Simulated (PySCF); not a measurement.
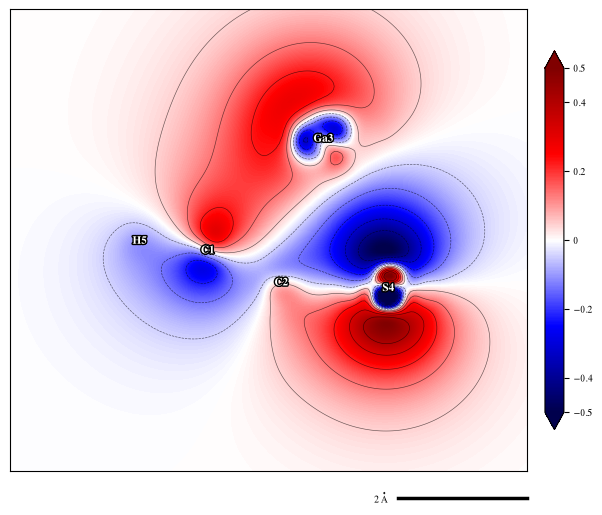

*C2HGaS. The HOMO−1 on the molecular plane (values in Å⁻³ᐟ²; the overall sign is arbitrary).*

Geometry: PBE0-D3(BJ)/def2-SVP.

All numbers below come from PySCF 2.14.0, Gaussian-basis quantum chemistry of an isolated molecule with PySCF, energy and nuclear gradient, functional PBE0.

Input

```
# C2HGaS
import pyscf.grad
from pyscf import gto, dft

system = gto.Mole()
system.atom = 'start.xyz'
system.max_memory = 3720
system.verbose = 3
system.basis = 'def2-tzvpd'
system.build()

myscf = dft.RKS(system, xc='pbe0')
myscf = myscf.density_fit(auxbasis='def2-universal-jkfit')
myscf.grids.level = 3
myscf.max_cycle = 100
myscf.conv_tol = 1e-09
myscf.kernel()
if not myscf.converged:
    myscf = myscf.newton().run(myscf.mo_coeff, myscf.mo_occ)

energy = myscf.e_tot
print('E(%s) = %.9f' % ('PBE0', energy))
grad = myscf.Gradients().kernel()
dip = myscf.dip_moment()
pop, q = myscf.mulliken_pop()
```

Command:

```sh
OMP_NUM_THREADS=2 python job.py
```

What is the character of this orbital?

By Hirshfeld shares it lies mainly on S4 (about 45 %), Ga3 (about 40 %) and C1 (about 10 %); it is symmetric in the molecular plane (an in-plane orbital: σ, lone-pair or in-plane π type). Its energy is −7.40 eV.

Time and hardware: the PySCF run behind this (5 atoms in its input) needed 18 s (wall time) on 2 threads of Arm Neoverse V1. The host was shared with other jobs.
